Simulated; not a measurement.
TaH$_{3}$SOF$_{4}$: molecular dynamics (part 1 of 4)

The run: molecular dynamics of TaH$_{3}$SOF$_{4}$. Method and program: RKS B3LYP/def2-SVP.

It belongs to a series of runs on one base structure; here: dynamics from the highest image of the converged band.

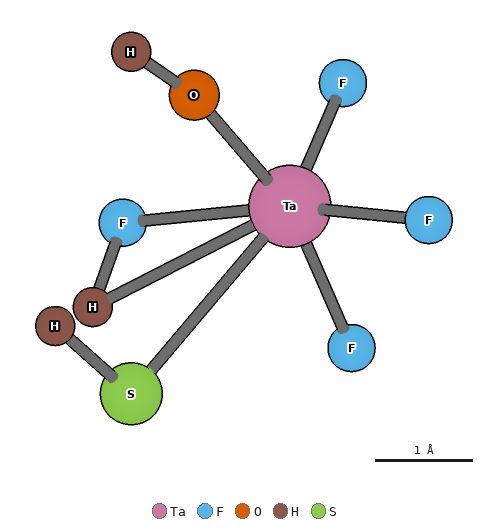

Figure 1. The starting structure (ball-and-stick view, seen at a tilt). Sticks mark near contacts.

**The input**
```yaml
crystal:
  periodic: [false, false, false]
  atoms:
    - { symbol: Ta, position_ang: [-0.122637, 0.182921, 0.168404] }
    - { symbol: F, position_ang: [1.964302, -0.38516, 0.309338] }
    - { symbol: O, position_ang: [-0.352611, -0.360572, 1.953357] }
    - { symbol: H, position_ang: [-0.296406, -0.536349, 2.895991] }
    - { symbol: F, position_ang: [0.433585, 1.029628, -1.431366] }
    - { symbol: F, position_ang: [-1.817345, 0.95478, 0.03138] }
    - { symbol: F, position_ang: [-0.3091, -1.499583, -0.629599] }
    - { symbol: S, position_ang: [1.409647, 2.139095, 1.078702] }
    - { symbol: H, position_ang: [1.319381, 1.878503, 2.4037] }
    - { symbol: H, position_ang: [2.143384, 0.679937, 0.680093] }
basis:
  gaussian: { orbitals: def2-SVP }
hamiltonian:
  xc: b3lyp
md:
  timestep: 0.5
  n_steps: 200
  ensemble: nve
  temperature: 300.0
  initial_velocities: maxwell_boltzmann
  seed: 6159
```

Run as:
```bash
dft run input.yaml --threads 4 --pin off --max-ram 5120MiB --backend cpu --events-out ev --progress --plain --runs-dir out
```

**Output**
```
Engine: dft, aarch64-unknown-linux-gnu
Functional definition: B3LYP
  parameter a0 = 0.2
  parameter ax = 0.72
  parameter ac = 0.81
  exchange = (1 - a0 - ax)*slater_x + ax*b88_x + a0*exact_x
  correlation = (1 - ac)*vwn_rpa_c + ac*lyp_c
1383 factors; integrals over basis functions are off by at most 2.7e-4 eV
mean field evaluation 1: about -25333.9492 eV, gradient 8.5e1 eV
mean field evaluation 2: about -25235.8866 eV, gradient 2.4e2 eV
mean field evaluation 4: about -25345.7299 eV, gradient 1.8e1 eV
mean field evaluation 8: about -25346.3613 eV, gradient 5.3e-1 eV
mean field evaluation 16: about -25346.3618 eV, gradient 3.9e-4 eV
mean field -25346.36184702 eV, -931.4616174967 hartree, gradient 7.3e-6 eV, S^2 0.000000; 0 other end points of the search recorded, 0 dependent functions left out
the calculation of the forces begins
reference -25346.36216668 eV, -931.4616292441 hartree; 38, 38 occupied and 97, 97 virtual orbitals, 1383 factors
md step     0: t =     0.00 fs  T =   300.0 K  F+E_penalty+E_count = -25346.36184702 eV  E_kin = 0.310224 eV  conserved = -25346.05162302 eV  (32 SCF iters)
these checks for a lower state are left out or cut short: starts, cluster_reference, orbital_swaps, neighbouring_geometries, increment
1383 factors; integrals over basis functions are off by at most 2.7e-4 eV
mean field -25346.35978144 eV, -931.4615415883 hartree, gradient 1.8e-5 eV, S^2 0.000000; 0 other end points of the search recorded, 0 dependent functions left out
the calculation of the forces begins
reference -25346.36010105 eV, -931.4615533337 hartree; 38, 38 occupied and 97, 97 virtual orbitals, 1383 factors
md step     1: t =     0.50 fs  T =   298.1 K  F+E_penalty+E_count = -25346.35978144 eV  E_kin = 0.308233 eV  conserved = -25346.05154891 eV  (34 SCF iters)
[... from here on the SCF iterations and repeated set-up lines of each step are left out, up to the last step ...]
md step     2: t =     1.00 fs  T =   292.9 K  F+E_penalty+E_count = -25346.35431395 eV  E_kin = 0.302888 eV  conserved = -25346.05142590 eV  (34 SCF iters)
md step     3: t =     1.50 fs  T =   286.2 K  F+E_penalty+E_count = -25346.34726815 eV  E_kin = 0.295974 eV  conserved = -25346.05129394 eV  (34 SCF iters)
md step     4: t =     2.00 fs  T =   279.9 K  F+E_penalty+E_count = -25346.34063942 eV  E_kin = 0.289444 eV  conserved = -25346.05119520 eV  (34 SCF iters)
md step     5: t =     2.50 fs  T =   275.4 K  F+E_penalty+E_count = -25346.33593240 eV  E_kin = 0.284774 eV  conserved = -25346.05115848 eV  (34 SCF iters)
md step     6: t =     3.00 fs  T =   273.2 K  F+E_penalty+E_count = -25346.33369855 eV  E_kin = 0.282507 eV  conserved = -25346.05119129 eV  (34 SCF iters)
md step     7: t =     3.50 fs  T =   272.8 K  F+E_penalty+E_count = -25346.33342135 eV  E_kin = 0.282145 eV  conserved = -25346.05127641 eV  (34 SCF iters)
md step     8: t =     4.00 fs  T =   273.1 K  F+E_penalty+E_count = -25346.33379347 eV  E_kin = 0.282417 eV  conserved = -25346.05137694 eV  (34 SCF iters)
md step     9: t =     4.50 fs  T =   272.6 K  F+E_penalty+E_count = -25346.33329739 eV  E_kin = 0.281847 eV  conserved = -25346.05145022 eV  (34 SCF iters)
md step    10: t =     5.00 fs  T =   270.2 K  F+E_penalty+E_count = -25346.33086221 eV  E_kin = 0.279393 eV  conserved = -25346.05146913 eV  (34 SCF iters)
md step    11: t =     5.50 fs  T =   265.8 K  F+E_penalty+E_count = -25346.32627579 eV  E_kin = 0.274836 eV  conserved = -25346.05143943 eV  (34 SCF iters)
md step    12: t =     6.00 fs  T =   259.8 K  F+E_penalty+E_count = -25346.32009627 eV  E_kin = 0.268699 eV  conserved = -25346.05139710 eV  (34 SCF iters)
md step    13: t =     6.50 fs  T =   253.1 K  F+E_penalty+E_count = -25346.31309340 eV  E_kin = 0.261707 eV  conserved = -25346.05138682 eV  (34 SCF iters)
md step    14: t =     7.00 fs  T =   245.8 K  F+E_penalty+E_count = -25346.30558459 eV  E_kin = 0.254159 eV  conserved = -25346.05142521 eV  (34 SCF iters)
md step    15: t =     7.50 fs  T =   237.6 K  F+E_penalty+E_count = -25346.29717979 eV  E_kin = 0.245693 eV  conserved = -25346.05148638 eV  (34 SCF iters)
md step    16: t =     8.00 fs  T =   227.9 K  F+E_penalty+E_count = -25346.28715825 eV  E_kin = 0.235639 eV  conserved = -25346.05151914 eV  (34 SCF iters)
md step    17: t =     8.50 fs  T =   216.4 K  F+E_penalty+E_count = -25346.27522442 eV  E_kin = 0.223742 eV  conserved = -25346.05148207 eV  (34 SCF iters)
md step    18: t =     9.00 fs  T =   203.8 K  F+E_penalty+E_count = -25346.26212210 eV  E_kin = 0.210752 eV  conserved = -25346.05136964 eV  (32 SCF iters)
md step    19: t =     9.50 fs  T =   192.0 K  F+E_penalty+E_count = -25346.24971252 eV  E_kin = 0.198497 eV  conserved = -25346.05121509 eV  (34 SCF iters)
md step    20: t =    10.00 fs  T =   183.1 K  F+E_penalty+E_count = -25346.24046441 eV  E_kin = 0.189390 eV  conserved = -25346.05107410 eV  (34 SCF iters)
md step    21: t =    10.50 fs  T =   179.5 K  F+E_penalty+E_count = -25346.23659514 eV  E_kin = 0.185593 eV  conserved = -25346.05100209 eV  (34 SCF iters)
md step    22: t =    11.00 fs  T =   182.0 K  F+E_penalty+E_count = -25346.23921967 eV  E_kin = 0.188187 eV  conserved = -25346.05103269 eV  (34 SCF iters)
md step    23: t =    11.50 fs  T =   190.2 K  F+E_penalty+E_count = -25346.24784355 eV  E_kin = 0.196680 eV  conserved = -25346.05116362 eV  (34 SCF iters)
md step    24: t =    12.00 fs  T =   202.2 K  F+E_penalty+E_count = -25346.26041542 eV  E_kin = 0.209061 eV  conserved = -25346.05135488 eV  (34 SCF iters)
md step    25: t =    12.50 fs  T =   215.1 K  F+E_penalty+E_count = -25346.27396179 eV  E_kin = 0.222421 eV  conserved = -25346.05154089 eV  (34 SCF iters)
md step    26: t =    13.00 fs  T =   226.2 K  F+E_penalty+E_count = -25346.28560234 eV  E_kin = 0.233946 eV  conserved = -25346.05165663 eV  (34 SCF iters)
md step    27: t =    13.50 fs  T =   233.9 K  F+E_penalty+E_count = -25346.29354809 eV  E_kin = 0.241881 eV  conserved = -25346.05166668 eV  (34 SCF iters)
md step    28: t =    14.00 fs  T =   237.9 K  F+E_penalty+E_count = -25346.29763443 eV  E_kin = 0.246051 eV  conserved = -25346.05158381 eV  (34 SCF iters)
md step    29: t =    14.50 fs  T =   239.5 K  F+E_penalty+E_count = -25346.29911264 eV  E_kin = 0.247649 eV  conserved = -25346.05146357 eV  (34 SCF iters)
md step    30: t =    15.00 fs  T =   240.2 K  F+E_penalty+E_count = -25346.29980717 eV  E_kin = 0.248437 eV  conserved = -25346.05136990 eV  (33 SCF iters)
md step    31: t =    15.50 fs  T =   241.6 K  F+E_penalty+E_count = -25346.30115070 eV  E_kin = 0.249815 eV  conserved = -25346.05133531 eV  (34 SCF iters)
md step    32: t =    16.00 fs  T =   244.0 K  F+E_penalty+E_count = -25346.30368885 eV  E_kin = 0.252344 eV  conserved = -25346.05134522 eV  (34 SCF iters)
md step    33: t =    16.50 fs  T =   247.5 K  F+E_penalty+E_count = -25346.30729115 eV  E_kin = 0.255934 eV  conserved = -25346.05135678 eV  (34 SCF iters)
md step    34: t =    17.00 fs  T =   251.9 K  F+E_penalty+E_count = -25346.31179251 eV  E_kin = 0.260459 eV  conserved = -25346.05133354 eV  (33 SCF iters)
md step    35: t =    17.50 fs  T =   257.5 K  F+E_penalty+E_count = -25346.31754927 eV  E_kin = 0.266281 eV  conserved = -25346.05126846 eV  (34 SCF iters)
md step    36: t =    18.00 fs  T =   265.3 K  F+E_penalty+E_count = -25346.32555567 eV  E_kin = 0.274371 eV  conserved = -25346.05118467 eV  (34 SCF iters)
md step    37: t =    18.50 fs  T =   276.6 K  F+E_penalty+E_count = -25346.33709919 eV  E_kin = 0.285979 eV  conserved = -25346.05112047 eV  (33 SCF iters)
md step    38: t =    19.00 fs  T =   292.1 K  F+E_penalty+E_count = -25346.35317045 eV  E_kin = 0.302059 eV  conserved = -25346.05111193 eV  (34 SCF iters)
md step    39: t =    19.50 fs  T =   312.1 K  F+E_penalty+E_count = -25346.37389882 eV  E_kin = 0.322718 eV  conserved = -25346.05118063 eV  (34 SCF iters)
md step    40: t =    20.00 fs  T =   335.5 K  F+E_penalty+E_count = -25346.39822618 eV  E_kin = 0.346902 eV  conserved = -25346.05132466 eV  (34 SCF iters)
md step    41: t =    20.50 fs  T =   360.2 K  F+E_penalty+E_count = -25346.42395426 eV  E_kin = 0.372438 eV  conserved = -25346.05151671 eV  (34 SCF iters)
md step    42: t =    21.00 fs  T =   383.4 K  F+E_penalty+E_count = -25346.44820144 eV  E_kin = 0.396495 eV  conserved = -25346.05170627 eV  (34 SCF iters)
md step    43: t =    21.50 fs  T =   402.6 K  F+E_penalty+E_count = -25346.46820127 eV  E_kin = 0.416367 eV  conserved = -25346.05183406 eV  (34 SCF iters)
md step    44: t =    22.00 fs  T =   416.2 K  F+E_penalty+E_count = -25346.48221956 eV  E_kin = 0.430367 eV  conserved = -25346.05185294 eV  (34 SCF iters)
md step    45: t =    22.50 fs  T =   424.1 K  F+E_penalty+E_count = -25346.49025292 eV  E_kin = 0.438502 eV  conserved = -25346.05175068 eV  (34 SCF iters)
md step    46: t =    23.00 fs  T =   428.0 K  F+E_penalty+E_count = -25346.49417188 eV  E_kin = 0.442613 eV  conserved = -25346.05155930 eV  (34 SCF iters)
md step    47: t =    23.50 fs  T =   431.1 K  F+E_penalty+E_count = -25346.49717713 eV  E_kin = 0.445832 eV  conserved = -25346.05134521 eV  (34 SCF iters)
md step    48: t =    24.00 fs  T =   436.7 K  F+E_penalty+E_count = -25346.50274587 eV  E_kin = 0.451562 eV  conserved = -25346.05118418 eV  (34 SCF iters)
md step    49: t =    24.50 fs  T =   447.1 K  F+E_penalty+E_count = -25346.51346815 eV  E_kin = 0.462336 eV  conserved = -25346.05113170 eV  (34 SCF iters)
md step    50: t =    25.00 fs  T =   463.2 K  F+E_penalty+E_count = -25346.53020658 eV  E_kin = 0.479003 eV  conserved = -25346.05120400 eV  (34 SCF iters)
md step    51: t =    25.50 fs  T =   484.0 K  F+E_penalty+E_count = -25346.55187470 eV  E_kin = 0.500504 eV  conserved = -25346.05137095 eV  (34 SCF iters)
md step    52: t =    26.00 fs  T =   507.1 K  F+E_penalty+E_count = -25346.57591479 eV  E_kin = 0.524346 eV  conserved = -25346.05156871 eV  (33 SCF iters)
md step    53: t =    26.50 fs  T =   529.5 K  F+E_penalty+E_count = -25346.59926129 eV  E_kin = 0.547530 eV  conserved = -25346.05173170 eV  (34 SCF iters)
md step    54: t =    27.00 fs  T =   548.8 K  F+E_penalty+E_count = -25346.61933044 eV  E_kin = 0.567508 eV  conserved = -25346.05182249 eV  (34 SCF iters)
md step    55: t =    27.50 fs  T =   563.6 K  F+E_penalty+E_count = -25346.63459883 eV  E_kin = 0.582758 eV  conserved = -25346.05184078 eV  (34 SCF iters)
md step    56: t =    28.00 fs  T =   573.3 K  F+E_penalty+E_count = -25346.64462755 eV  E_kin = 0.592815 eV  conserved = -25346.05181206 eV  (34 SCF iters)
md step    57: t =    28.50 fs  T =   578.2 K  F+E_penalty+E_count = -25346.64971759 eV  E_kin = 0.597956 eV  conserved = -25346.05176196 eV  (32 SCF iters)
md step    58: t =    29.00 fs  T =   579.1 K  F+E_penalty+E_count = -25346.65054997 eV  E_kin = 0.598850 eV  conserved = -25346.05169950 eV  (33 SCF iters)
md step    59: t =    29.50 fs  T =   576.8 K  F+E_penalty+E_count = -25346.64806114 eV  E_kin = 0.596445 eV  conserved = -25346.05161634 eV  (33 SCF iters)
md step    60: t =    30.00 fs  T =   572.6 K  F+E_penalty+E_count = -25346.64356369 eV  E_kin = 0.592063 eV  conserved = -25346.05150076 eV  (33 SCF iters)
md step    61: t =    30.50 fs  T =   568.2 K  F+E_penalty+E_count = -25346.63888718 eV  E_kin = 0.587525 eV  conserved = -25346.05136179 eV  (34 SCF iters)
md step    62: t =    31.00 fs  T =   565.7 K  F+E_penalty+E_count = -25346.63621130 eV  E_kin = 0.584973 eV  conserved = -25346.05123851 eV  (33 SCF iters)
md step    63: t =    31.50 fs  T =   566.9 K  F+E_penalty+E_count = -25346.63744448 eV  E_kin = 0.586257 eV  conserved = -25346.05118796 eV  (33 SCF iters)
md step    64: t =    32.00 fs  T =   572.6 K  F+E_penalty+E_count = -25346.64335714 eV  E_kin = 0.592106 eV  conserved = -25346.05125095 eV  (34 SCF iters)
md step    65: t =    32.50 fs  T =   581.7 K  F+E_penalty+E_count = -25346.65298223 eV  E_kin = 0.601561 eV  conserved = -25346.05142103 eV  (34 SCF iters)
md step    66: t =    33.00 fs  T =   591.9 K  F+E_penalty+E_count = -25346.66372540 eV  E_kin = 0.612080 eV  conserved = -25346.05164521 eV  (34 SCF iters)
md step    67: t =    33.50 fs  T =   599.9 K  F+E_penalty+E_count = -25346.67218645 eV  E_kin = 0.620336 eV  conserved = -25346.05185088 eV  (33 SCF iters)
md step    68: t =    34.00 fs  T =   602.8 K  F+E_penalty+E_count = -25346.67528974 eV  E_kin = 0.623314 eV  conserved = -25346.05197588 eV  (34 SCF iters)
md step    69: t =    34.50 fs  T =   598.9 K  F+E_penalty+E_count = -25346.67125936 eV  E_kin = 0.619276 eV  conserved = -25346.05198337 eV  (34 SCF iters)
md step    70: t =    35.00 fs  T =   588.3 K  F+E_penalty+E_count = -25346.66018958 eV  E_kin = 0.608325 eV  conserved = -25346.05186484 eV  (34 SCF iters)
md step    71: t =    35.50 fs  T =   573.0 K  F+E_penalty+E_count = -25346.64414678 eV  E_kin = 0.592505 eV  conserved = -25346.05164207 eV  (33 SCF iters)
md step    72: t =    36.00 fs  T =   556.4 K  F+E_penalty+E_count = -25346.62676800 eV  E_kin = 0.575395 eV  conserved = -25346.05137331 eV  (33 SCF iters)
md step    73: t =    36.50 fs  T =   542.7 K  F+E_penalty+E_count = -25346.61231208 eV  E_kin = 0.561166 eV  conserved = -25346.05114601 eV  (33 SCF iters)
md step    74: t =    37.00 fs  T =   535.0 K  F+E_penalty+E_count = -25346.60430652 eV  E_kin = 0.553261 eV  conserved = -25346.05104541 eV  (33 SCF iters)
md step    75: t =    37.50 fs  T =   534.9 K  F+E_penalty+E_count = -25346.60427851 eV  E_kin = 0.553171 eV  conserved = -25346.05110723 eV  (33 SCF iters)
md step    76: t =    38.00 fs  T =   541.5 K  F+E_penalty+E_count = -25346.61125471 eV  E_kin = 0.559965 eV  conserved = -25346.05128963 eV  (33 SCF iters)
md step    77: t =    38.50 fs  T =   552.1 K  F+E_penalty+E_count = -25346.62240839 eV  E_kin = 0.570913 eV  conserved = -25346.05149521 eV  (31 SCF iters)
md step    78: t =    39.00 fs  T =   563.7 K  F+E_penalty+E_count = -25346.63451182 eV  E_kin = 0.582878 eV  conserved = -25346.05163364 eV  (34 SCF iters)
md step    79: t =    39.50 fs  T =   574.1 K  F+E_penalty+E_count = -25346.64529323 eV  E_kin = 0.593620 eV  conserved = -25346.05167340 eV  (32 SCF iters)
md step    80: t =    40.00 fs  T =   582.4 K  F+E_penalty+E_count = -25346.65393952 eV  E_kin = 0.602295 eV  conserved = -25346.05164435 eV  (32 SCF iters)
md step    81: t =    40.50 fs  T =   589.0 K  F+E_penalty+E_count = -25346.66070228 eV  E_kin = 0.609107 eV  conserved = -25346.05159558 eV  (32 SCF iters)
md step    82: t =    41.00 fs  T =   594.4 K  F+E_penalty+E_count = -25346.66620978 eV  E_kin = 0.614659 eV  conserved = -25346.05155059 eV  (32 SCF iters)
md step    83: t =    41.50 fs  T =   599.2 K  F+E_penalty+E_count = -25346.67112231 eV  E_kin = 0.619623 eV  conserved = -25346.05149917 eV  (32 SCF iters)
md step    84: t =    42.00 fs  T =   604.3 K  F+E_penalty+E_count = -25346.67626569 eV  E_kin = 0.624845 eV  conserved = -25346.05142104 eV  (33 SCF iters)
md step    85: t =    42.50 fs  T =   610.8 K  F+E_penalty+E_count = -25346.68290860 eV  E_kin = 0.631596 eV  conserved = -25346.05131281 eV  (34 SCF iters)
md step    86: t =    43.00 fs  T =   620.4 K  F+E_penalty+E_count = -25346.69278680 eV  E_kin = 0.641589 eV  conserved = -25346.05119741 eV  (34 SCF iters)
md step    87: t =    43.50 fs  T =   635.0 K  F+E_penalty+E_count = -25346.70773568 eV  E_kin = 0.656622 eV  conserved = -25346.05111367 eV  (33 SCF iters)
md step    88: t =    44.00 fs  T =   655.6 K  F+E_penalty+E_count = -25346.72907429 eV  E_kin = 0.677974 eV  conserved = -25346.05109988 eV  (33 SCF iters)
md step    89: t =    44.50 fs  T =   682.6 K  F+E_penalty+E_count = -25346.75699747 eV  E_kin = 0.705818 eV  conserved = -25346.05117984 eV  (33 SCF iters)
md step    90: t =    45.00 fs  T =   714.5 K  F+E_penalty+E_count = -25346.79020752 eV  E_kin = 0.738855 eV  conserved = -25346.05135283 eV  (33 SCF iters)
md step    91: t =    45.50 fs  T =   748.8 K  F+E_penalty+E_count = -25346.82594053 eV  E_kin = 0.774350 eV  conserved = -25346.05159015 eV  (33 SCF iters)
md step    92: t =    46.00 fs  T =   782.0 K  F+E_penalty+E_count = -25346.86044826 eV  E_kin = 0.808612 eV  conserved = -25346.05183637 eV  (33 SCF iters)
md step    93: t =    46.50 fs  T =   810.3 K  F+E_penalty+E_count = -25346.88989265 eV  E_kin = 0.837872 eV  conserved = -25346.05202065 eV  (34 SCF iters)
md step    94: t =    47.00 fs  T =   831.1 K  F+E_penalty+E_count = -25346.91145944 eV  E_kin = 0.859380 eV  conserved = -25346.05207923 eV  (33 SCF iters)
md step    95: t =    47.50 fs  T =   843.6 K  F+E_penalty+E_count = -25346.92433419 eV  E_kin = 0.872351 eV  conserved = -25346.05198343 eV  (32 SCF iters)
md step    96: t =    48.00 fs  T =   849.4 K  F+E_penalty+E_count = -25346.93010715 eV  E_kin = 0.878345 eV  conserved = -25346.05176166 eV  (29 SCF iters)
md step    97: t =    48.50 fs  T =   851.8 K  F+E_penalty+E_count = -25346.93229924 eV  E_kin = 0.880803 eV  conserved = -25346.05149577 eV  (32 SCF iters)
md step    98: t =    49.00 fs  T =   854.7 K  F+E_penalty+E_count = -25346.93507526 eV  E_kin = 0.883785 eV  conserved = -25346.05129067 eV  (32 SCF iters)
md step    99: t =    49.50 fs  T =   861.1 K  F+E_penalty+E_count = -25346.94163596 eV  E_kin = 0.890410 eV  conserved = -25346.05122576 eV  (32 SCF iters)
md step   100: t =    50.00 fs  T =   872.0 K  F+E_penalty+E_count = -25346.95301405 eV  E_kin = 0.901697 eV  conserved = -25346.05131743 eV  (32 SCF iters)
md step   101: t =    50.50 fs  T =   886.1 K  F+E_penalty+E_count = -25346.96783210 eV  E_kin = 0.916319 eV  conserved = -25346.05151317 eV  (33 SCF iters)
md step   102: t =    51.00 fs  T =   900.7 K  F+E_penalty+E_count = -25346.98309293 eV  E_kin = 0.931371 eV  conserved = -25346.05172222 eV  (34 SCF iters)
md step   103: t =    51.50 fs  T =   912.6 K  F+E_penalty+E_count = -25346.99553597 eV  E_kin = 0.943670 eV  conserved = -25346.05186549 eV  (33 SCF iters)
md step   104: t =    52.00 fs  T =   919.6 K  F+E_penalty+E_count = -25347.00283997 eV  E_kin = 0.950931 eV  conserved = -25346.05190910 eV  (33 SCF iters)
md step   105: t =    52.50 fs  T =   920.9 K  F+E_penalty+E_count = -25347.00415916 eV  E_kin = 0.952291 eV  conserved = -25346.05186781 eV  (33 SCF iters)
md step   106: t =    53.00 fs  T =   916.9 K  F+E_penalty+E_count = -25346.99993246 eV  E_kin = 0.948149 eV  conserved = -25346.05178312 eV  (33 SCF iters)
```

Timing: the B3LYP/def2-SVP dynamics run behind this (10 atoms in its input) took 11 min of wall time on 4 threads of Arm Neoverse V1, with a peak memory of 0.41 GiB. The host was shared, and the program was a development build.
